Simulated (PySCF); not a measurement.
**C$_{3}$H$_{13}$NSi$_{2}$: geometry relaxation**

C$_{3}$H$_{13}$NSi$_{2}$, SMILES C[Si](C)(C)N[SiH3], computed with PBE0-D3(BJ)/def2-SVP geometry optimisation, gas phase (PySCF 2.14.0).

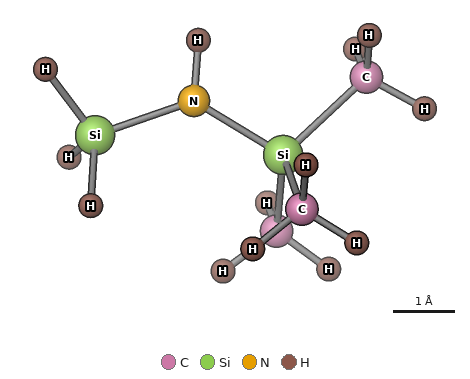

Fig. 1: The structure as given in the input (ball-and-stick view, seen at a tilt). Bond lengths as drawn: C–H 1.04 to 1.12 Å, C–Si 1.88 to 1.93 Å, H–N 1.01 Å, H–Si 1.46 to 1.47 Å and N–Si 1.74 Å.

Input file:
```
{"job": {"xc": "PBE0", "basis": "def2-SVP", "d3": "d3bj", "grid": 2, "kind": "geom", "shake": 0.01}, "charge": 0, "multiplicity": 1}
C     -0.964925     0.328541    -1.604667
Si     0.133277    -0.402948    -0.270459
C     -0.858345    -1.704805     0.711437
C      1.731596    -1.169121    -1.043959
N      0.675357     0.854910     0.801075
Si    -0.234043     2.125966     1.568374
H     -1.383718    -0.408740    -2.267134
H     -0.431342     1.074045    -2.229148
H     -1.821222     0.884322    -1.134154
H     -1.703712    -1.255145     1.210814
H     -1.206177    -2.506459     0.090222
H     -0.222087    -2.149108     1.505241
H      2.327514    -1.572073    -0.290459
H      2.248897    -0.437251    -1.600337
H      1.433170    -1.988871    -1.716696
H      1.675349     0.938782     0.935324
H     -1.482453     1.557761     2.056266
H      0.594174     2.625350     2.672567
H     -0.532232     3.202658     0.633900
```

The first line tells a small driver script what to run in PySCF; the rest is the geometry in Å.

Launch command:
```bash
OMP_NUM_THREADS=1 python <driver script> task.json out
```

Output:
```
step   0  E = -755.19266571  max force = 0.062851
step   1  E = -755.20199939  max force = 0.004485
step   2  E = -755.20227025  max force = 0.001108
step   3  E = -755.20233725  max force = 0.000899
step   4  E = -755.20237177  max force = 0.000790
step   5  E = -755.20240394  max force = 0.000649
step   6  E = -755.20243561  max force = 0.000574
step   7  E = -755.20246367  max force = 0.000814
step   8  E = -755.20248275  max force = 0.000835
step   9  E = -755.20249208  max force = 0.000377
optimisation converged
```

Trajectory as extended XYZ (Å, eV, eV/Å), 10 frames, from step=0 to step=9:
```
19
Properties=species:S:1:pos:R:3:forces:R:3 step=0 energy=-20549.83915
C    -0.9649    0.3285   -1.6047   -0.1523   1.2706   0.5949
Si    0.1333   -0.4029   -0.2705    0.5008  -0.7995  -0.2557
C    -0.8583   -1.7048    0.7114    1.4215   0.5627   0.2814
C     1.7316   -1.1691   -1.0440   -3.2319  -0.1260  -0.3702
N     0.6754    0.8549    0.8011   -0.0132   0.3151   0.2543
Si   -0.2340    2.1260    1.5684    0.7204  -0.8103  -0.3740
H    -1.3837   -0.4087   -2.2671   -0.3567  -0.6874  -0.4920
H    -0.4313    1.0740   -2.2292    0.0000  -0.1989   0.1908
H    -1.8212    0.8843   -1.1341    0.4389  -0.3783  -0.2516
H    -1.7037   -1.2551    1.2108   -0.6370   0.3578   0.2685
H    -1.2062   -2.5065    0.0902   -0.3940  -0.7515  -0.6526
H    -0.2221   -2.1491    1.5052   -0.0908   0.1334  -0.2145
H     2.3275   -1.5721   -0.2905    1.4644  -0.8436   1.6398
H     2.2489   -0.4373   -1.6003    0.9315   1.1554  -0.8802
H     1.4332   -1.9889   -1.7167    0.0778   0.0208  -0.0507
H     1.6753    0.9388    0.9353    0.1411  -0.0978  -0.0615
H    -1.4825    1.5578    2.0563   -0.7275  -0.1562   0.3117
H     0.5942    2.6254    2.6726    0.1679   0.3017   0.4261
H    -0.5322    3.2027    0.6339   -0.2610   0.7321  -0.3644
19
Properties=species:S:1:pos:R:3:forces:R:3 step=1 energy=-20550.09313
C    -1.1318    0.3032   -1.4464    0.1661  -0.1969  -0.2306
Si    0.1527   -0.4102   -0.2757   -0.2015  -0.1273   0.0646
C    -0.6427   -1.7725    0.7516   -0.2154   0.1016  -0.0477
C     1.6270   -1.1262   -1.1859    0.0414   0.1766   0.0010
N     0.7200    0.8944    0.7529    0.0871   0.0110  -0.0040
Si   -0.1928    2.1530    1.5213   -0.0236   0.0985   0.0605
H    -1.5763   -0.4727   -2.0941    0.0359   0.0403   0.0696
H    -0.6717    1.0616   -2.0963    0.0139   0.0560  -0.0447
H    -1.9503    0.7874   -0.9031   -0.1695   0.0801   0.1492
H    -1.5113   -1.3720    1.3030    0.0488  -0.0341  -0.0113
H    -1.0073   -2.6013    0.1208    0.0372   0.0476   0.0040
H     0.0552   -2.1870    1.4905    0.1040  -0.0290   0.0630
H     2.3377   -1.5551   -0.4653    0.0880  -0.0489   0.0430
H     2.1575   -0.3624   -1.7751    0.0029   0.0024  -0.0221
H     1.3218   -1.9318   -1.8680   -0.0510  -0.0472  -0.0390
H     1.7273    0.9599    0.8646   -0.0081  -0.0070   0.0176
H    -1.4959    1.6174    2.0284    0.0263  -0.0437  -0.0174
H     0.5958    2.7025    2.6706   -0.0109  -0.0470  -0.0238
H    -0.5357    3.3157    0.6359    0.0286  -0.0330  -0.0319
19
Properties=species:S:1:pos:R:3:forces:R:3 step=2 energy=-20550.10050
C    -1.1311    0.3003   -1.4482    0.0248   0.0264  -0.0510
Si    0.1486   -0.4100   -0.2706   -0.0329  -0.0515   0.0338
C    -0.6506   -1.7637    0.7603   -0.0570   0.0241   0.0179
C     1.6277   -1.1147   -1.1866    0.0153   0.0362   0.0115
N     0.7300    0.8890    0.7581    0.0338  -0.0001  -0.0150
Si   -0.1906    2.1469    1.5157   -0.0022   0.0496   0.0214
H    -1.5725   -0.4793   -2.0893    0.0010  -0.0068   0.0189
H    -0.6748    1.0612   -2.1017   -0.0189  -0.0011   0.0097
H    -1.9559    0.7835   -0.8977    0.0162  -0.0230  -0.0054
H    -1.5152   -1.3648    1.3160    0.0154  -0.0074   0.0021
H    -1.0145   -2.5905    0.1289    0.0117  -0.0001  -0.0022
H     0.0558   -2.1781    1.4969    0.0104   0.0075  -0.0183
H     2.3486   -1.5464   -0.4739    0.0198  -0.0125  -0.0074
H     2.1509   -0.3474   -1.7786   -0.0197   0.0035  -0.0052
H     1.3167   -1.9195   -1.8707   -0.0031  -0.0063  -0.0054
H     1.7367    0.9478    0.8784   -0.0145  -0.0158  -0.0031
H    -1.4977    1.5986    1.9963    0.0003  -0.0108  -0.0061
H     0.5813    2.6861    2.6781   -0.0080  -0.0072   0.0071
H    -0.5140    3.3051    0.6184    0.0076  -0.0049  -0.0034
19
Properties=species:S:1:pos:R:3:forces:R:3 step=3 energy=-20550.10232
C    -1.1321    0.2905   -1.4546    0.0026   0.0462   0.0078
Si    0.1434   -0.4122   -0.2681    0.0110   0.0071   0.0181
C    -0.6569   -1.7632    0.7636    0.0014  -0.0057   0.0083
C     1.6277   -1.1051   -1.1863    0.0039  -0.0274   0.0186
N     0.7265    0.8863    0.7615   -0.0043   0.0171  -0.0053
Si   -0.1836    2.1535    1.5187   -0.0033  -0.0161  -0.0148
H    -1.5664   -0.4957   -2.0914   -0.0039  -0.0159  -0.0047
H    -0.6822    1.0541   -2.1089   -0.0102  -0.0085   0.0089
H    -1.9622    0.7666   -0.9053    0.0178  -0.0185  -0.0171
H    -1.5203   -1.3675    1.3218    0.0001   0.0050   0.0052
H    -1.0167   -2.5913    0.1321   -0.0012  -0.0100  -0.0001
H     0.0552   -2.1743    1.4970   -0.0063   0.0036  -0.0154
H     2.3584   -1.5347   -0.4810   -0.0044   0.0068  -0.0196
H     2.1390   -0.3312   -1.7800   -0.0167   0.0065  -0.0008
H     1.3188   -1.9104   -1.8720    0.0087   0.0069   0.0040
H     1.7326    0.9339    0.8876    0.0115  -0.0116  -0.0062
H    -1.5011    1.6130    1.9794   -0.0068   0.0057  -0.0022
H     0.5807    2.6736    2.6940   -0.0036   0.0017   0.0085
H    -0.4815    3.3183    0.6216    0.0038   0.0071   0.0068
19
Properties=species:S:1:pos:R:3:forces:R:3 step=4 energy=-20550.10326
C    -1.1313    0.2865   -1.4546   -0.0094   0.0229   0.0287
Si    0.1425   -0.4131   -0.2645    0.0270   0.0123   0.0050
C    -0.6582   -1.7632    0.7680    0.0206  -0.0135  -0.0068
C     1.6263   -1.1004   -1.1877   -0.0044  -0.0406   0.0095
N     0.7283    0.8844    0.7649   -0.0206   0.0203  -0.0030
Si   -0.1819    2.1558    1.5154    0.0085  -0.0255  -0.0134
H    -1.5612   -0.5044   -2.0890    0.0005  -0.0073  -0.0095
H    -0.6863    1.0519   -2.1095    0.0015  -0.0038   0.0003
H    -1.9645    0.7570   -0.9063    0.0021  -0.0055  -0.0115
H    -1.5186   -1.3677    1.3305   -0.0045   0.0064   0.0041
H    -1.0189   -2.5918    0.1376   -0.0065  -0.0044   0.0023
H     0.0583   -2.1739    1.4968   -0.0064  -0.0020  -0.0020
H     2.3666   -1.5274   -0.4911   -0.0076   0.0134  -0.0106
H     2.1255   -0.3206   -1.7839   -0.0052   0.0058  -0.0011
H     1.3179   -1.9055   -1.8738    0.0068   0.0059   0.0028
H     1.7340    0.9228    0.8980    0.0017  -0.0029  -0.0042
H    -1.5121    1.6239    1.9492   -0.0032   0.0057  -0.0051
H     0.5655    2.6604    2.7084   -0.0037   0.0040   0.0074
H    -0.4527    3.3295    0.6214    0.0030   0.0087   0.0069
19
Properties=species:S:1:pos:R:3:forces:R:3 step=5 energy=-20550.10414
C    -1.1321    0.2815   -1.4527   -0.0201  -0.0050   0.0334
Si    0.1421   -0.4145   -0.2608    0.0140   0.0078  -0.0006
C    -0.6565   -1.7658    0.7722    0.0296  -0.0139  -0.0123
C     1.6247   -1.0965   -1.1900   -0.0113  -0.0219  -0.0069
N     0.7274    0.8835    0.7681   -0.0172   0.0111  -0.0070
Si   -0.1798    2.1614    1.5109    0.0038  -0.0188  -0.0061
H    -1.5548   -0.5142   -2.0865    0.0047   0.0044  -0.0105
H    -0.6921    1.0493   -2.1073    0.0091   0.0009  -0.0046
H    -1.9705    0.7445   -0.9067   -0.0039   0.0032  -0.0044
H    -1.5132   -1.3704    1.3403   -0.0044   0.0045   0.0013
H    -1.0198   -2.5946    0.1433   -0.0081   0.0029   0.0022
H     0.0645   -2.1772    1.4961   -0.0059  -0.0050   0.0072
H     2.3762   -1.5171   -0.5024   -0.0032   0.0118   0.0051
H     2.1090   -0.3104   -1.7903    0.0078   0.0002  -0.0016
H     1.3179   -1.9028   -1.8752    0.0003   0.0015   0.0033
H     1.7321    0.9105    0.9117    0.0027   0.0064   0.0007
H    -1.5287    1.6453    1.9043   -0.0005   0.0024  -0.0061
H     0.5425    2.6418    2.7294   -0.0026   0.0007   0.0027
H    -0.4097    3.3502    0.6255    0.0053   0.0066   0.0042
19
Properties=species:S:1:pos:R:3:forces:R:3 step=6 energy=-20550.10500
C    -1.1347    0.2774   -1.4462   -0.0193  -0.0295   0.0196
Si    0.1430   -0.4160   -0.2565   -0.0028  -0.0044  -0.0019
C    -0.6502   -1.7702    0.7775    0.0257  -0.0085  -0.0092
C     1.6224   -1.0933   -1.1938   -0.0123   0.0113  -0.0244
N     0.7274    0.8832    0.7712   -0.0057  -0.0037  -0.0137
Si   -0.1795    2.1675    1.5017   -0.0005   0.0019   0.0075
H    -1.5493   -0.5211   -2.0824    0.0066   0.0130  -0.0072
H    -0.6991    1.0489   -2.0993    0.0119   0.0054  -0.0052
H    -1.9782    0.7320   -0.9021   -0.0094   0.0103   0.0054
H    -1.5018   -1.3740    1.3531   -0.0027   0.0010  -0.0018
H    -1.0195   -2.5976    0.1503   -0.0066   0.0079   0.0000
H     0.0752   -2.1844    1.4952   -0.0027  -0.0057   0.0111
H     2.3859   -1.5042   -0.5143    0.0017   0.0040   0.0180
H     2.0915   -0.3028   -1.8006    0.0159  -0.0074  -0.0007
H     1.3165   -1.9028   -1.8751   -0.0043  -0.0061   0.0044
H     1.7302    0.8980    0.9300   -0.0025   0.0130   0.0036
H    -1.5516    1.6716    1.8355    0.0025  -0.0020  -0.0059
H     0.5037    2.6157    2.7551   -0.0024  -0.0026   0.0000
H    -0.3528    3.3764    0.6305    0.0069   0.0020   0.0006
19
Properties=species:S:1:pos:R:3:forces:R:3 step=7 energy=-20550.10576
C    -1.1406    0.2722   -1.4373   -0.0123  -0.0381  -0.0025
Si    0.1436   -0.4178   -0.2528   -0.0203  -0.0114   0.0013
C    -0.6398   -1.7771    0.7824    0.0123  -0.0006   0.0005
C     1.6203   -1.0897   -1.1981   -0.0079   0.0419  -0.0320
N     0.7252    0.8841    0.7729    0.0081  -0.0141  -0.0173
Si   -0.1794    2.1767    1.4904   -0.0076   0.0168   0.0157
H    -1.5457   -0.5269   -2.0793    0.0051   0.0148  -0.0015
H    -0.7093    1.0493   -2.0868    0.0083   0.0077  -0.0012
H    -1.9898    0.7167   -0.8942   -0.0063   0.0099   0.0104
H    -1.4860   -1.3809    1.3664   -0.0002  -0.0026  -0.0041
H    -1.0167   -2.6020    0.1562   -0.0022   0.0083  -0.0028
H     0.0898   -2.1952    1.4935    0.0007  -0.0038   0.0078
H     2.3946   -1.4871   -0.5231    0.0043  -0.0062   0.0222
H     2.0759   -0.2980   -1.8140    0.0160  -0.0126   0.0008
H     1.3161   -1.9061   -1.8717   -0.0052  -0.0121   0.0061
H     1.7251    0.8862    0.9508   -0.0021   0.0137   0.0035
H    -1.5770    1.7080    1.7481    0.0035  -0.0037  -0.0029
H     0.4528    2.5824    2.7848   -0.0020  -0.0052  -0.0014
H    -0.2802    3.4095    0.6415    0.0075  -0.0028  -0.0024
19
Properties=species:S:1:pos:R:3:forces:R:3 step=8 energy=-20550.10628
C    -1.1478    0.2674   -1.4311   -0.0010  -0.0254  -0.0173
Si    0.1429   -0.4189   -0.2517   -0.0222  -0.0094   0.0045
C    -0.6302   -1.7833    0.7845   -0.0027   0.0048   0.0078
C     1.6195   -1.0865   -1.2004    0.0000   0.0429  -0.0226
N     0.7216    0.8860    0.7720    0.0136  -0.0119  -0.0129
Si   -0.1794    2.1849    1.4825   -0.0079   0.0160   0.0134
H    -1.5459   -0.5297   -2.0797    0.0017   0.0085   0.0030
H    -0.7192    1.0504   -2.0758    0.0014   0.0061   0.0034
H    -2.0004    0.7042   -0.8870   -0.0015   0.0049   0.0092
H    -1.4736   -1.3888    1.3740    0.0012  -0.0042  -0.0036
H    -1.0116   -2.6058    0.1580    0.0021   0.0040  -0.0037
H     0.1022   -2.2041    1.4913    0.0027  -0.0006   0.0010
H     2.3978   -1.4726   -0.5233    0.0024  -0.0107   0.0145
H     2.0699   -0.2982   -1.8243    0.0080  -0.0107   0.0017
H     1.3178   -1.9112   -1.8649   -0.0021  -0.0114   0.0058
H     1.7190    0.8804    0.9637   -0.0009   0.0080  -0.0008
H    -1.5938    1.7396    1.6816    0.0021  -0.0026  -0.0002
H     0.4132    2.5552    2.8061   -0.0022  -0.0044  -0.0004
H    -0.2228    3.4351    0.6544    0.0053  -0.0039  -0.0029
19
Properties=species:S:1:pos:R:3:forces:R:3 step=9 energy=-20550.10653
C    -1.1532    0.2641   -1.4298    0.0054  -0.0048  -0.0152
Si    0.1412   -0.4188   -0.2528   -0.0110  -0.0032   0.0045
C    -0.6251   -1.7863    0.7843   -0.0098   0.0054   0.0070
C     1.6199   -1.0842   -1.2000    0.0040   0.0194  -0.0050
N     0.7183    0.8882    0.7691    0.0089  -0.0020  -0.0038
Si   -0.1794    2.1896    1.4799   -0.0029   0.0046   0.0052
H    -1.5482   -0.5310   -2.0823   -0.0008   0.0008   0.0033
H    -0.7265    1.0514   -2.0708   -0.0029   0.0025   0.0043
H    -2.0069    0.6966   -0.8837    0.0014  -0.0007   0.0042
H    -1.4686   -1.3945    1.3754    0.0008  -0.0033  -0.0013
H    -1.0064   -2.6078    0.1566    0.0036  -0.0006  -0.0022
H     0.1090   -2.2072    1.4894    0.0026   0.0014  -0.0029
H     2.3967   -1.4647   -0.5173   -0.0007  -0.0073   0.0033
H     2.0720   -0.3009   -1.8286    0.0001  -0.0043   0.0013
H     1.3209   -1.9157   -1.8576    0.0011  -0.0051   0.0029
H     1.7148    0.8805    0.9657    0.0008   0.0018  -0.0055
H    -1.6006    1.7565    1.6526   -0.0002  -0.0010   0.0000
H     0.3957    2.5404    2.8165   -0.0020  -0.0019   0.0009
H    -0.1946    3.4481    0.6635    0.0018  -0.0016  -0.0009
```

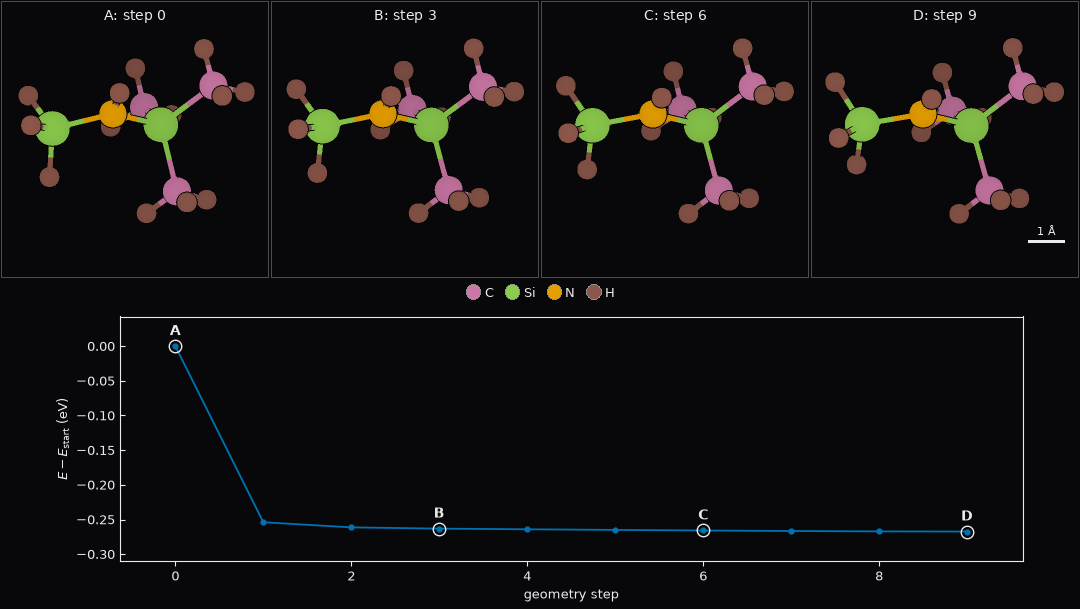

Fig. 2: Frames of the relaxation (ball-and-stick view, seen at a tilt) above the curves, on which the letters mark them (steps are counted from 0).

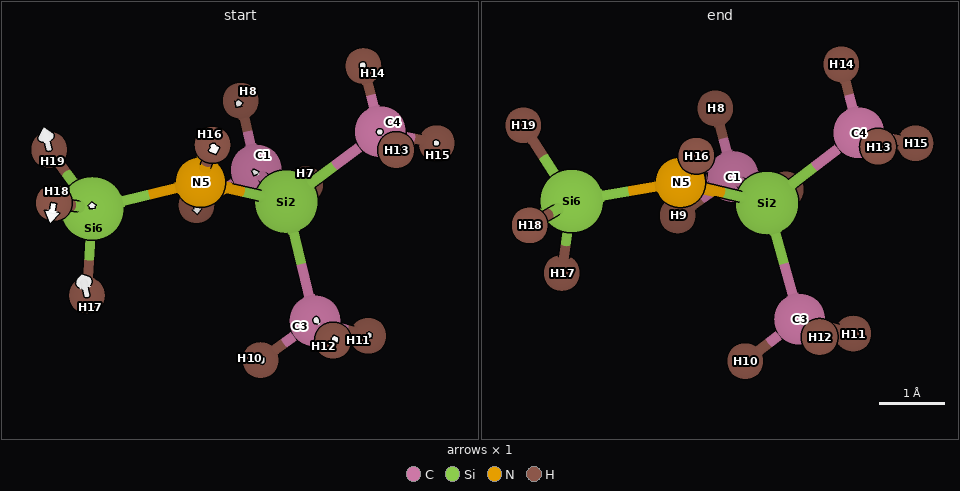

Fig. 3: Before (left) and after (right) the relaxation, at one scale (ball-and-stick view, seen at a tilt). The white arrows give the displacements, at true length. The energy falls by 0.267 eV in 9 geometry steps. Largest force component: 3.2 eV/Å at the start, 0.019 eV/Å at the end. H17 moves most after the best rigid fit: 0.60 Å. By element the largest moves are H 0.60 Å, Si 0.12 Å, C 0.11 Å, N 0.03 Å. Among the contacts that change: C4–H13 1.042 → 1.102 Å, Si2–C4 1.934 → 1.878 Å, C4–H14 1.055 → 1.101 Å, Si6–H17 1.456 → 1.496 Å. Among the angles that change: H13–C4–H14 111.7° → 108.0°, N5–Si6–H18 106.6° → 110.1°, H18–Si6–H19 110.3° → 107.1°. (Atoms are counted from 1 in the order of the input.)

Key numbers:

```csv
quantity,value
outcome,converged
total energy,−755.202492 hartree
dipole moment,1.19 D
point group,C1
hardware,"1 CPU thread, shared host"
wall time,2.4 min
peak memory,0.79 GiB
```

Hardware: one thread of Arm Neoverse V1. The machine was shared with other jobs.
